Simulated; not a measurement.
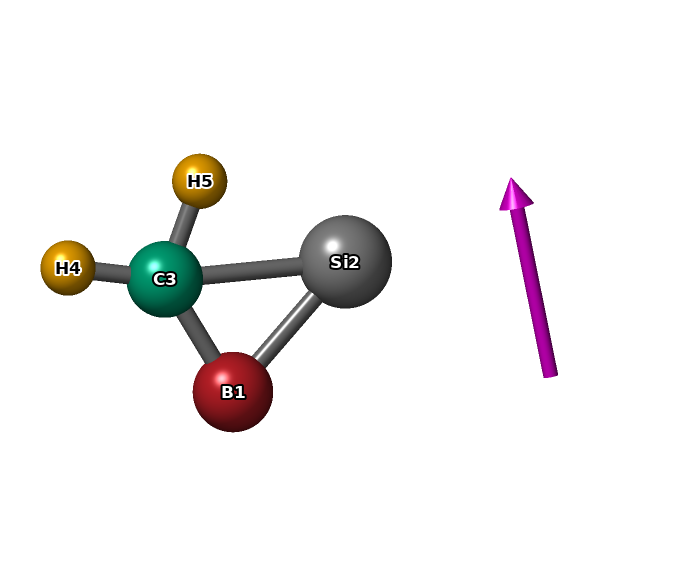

The arrow beside the molecule shows the direction of the dipole moment, from the negative to the positive end (its length means nothing). State: neutral, doublet. The computed structure is the end point of a PBE0-D4/def2-TZVP optimisation. No frequency run is at hand to confirm it as a minimum. Level of theory: UKS PBE0-D4/def2-TZVP.

> How large is the dipole moment?

1.52 D; it points from the side of B1 to the side of H5 (the outermost atoms at the two ends).

Time and hardware: the PBE0-D4/def2-TZVP run behind this (5 atoms in its input) took 11 s of wall time on 2 threads of Intel Xeon 6975P-C. The host was shared with other jobs. The program was a development build.
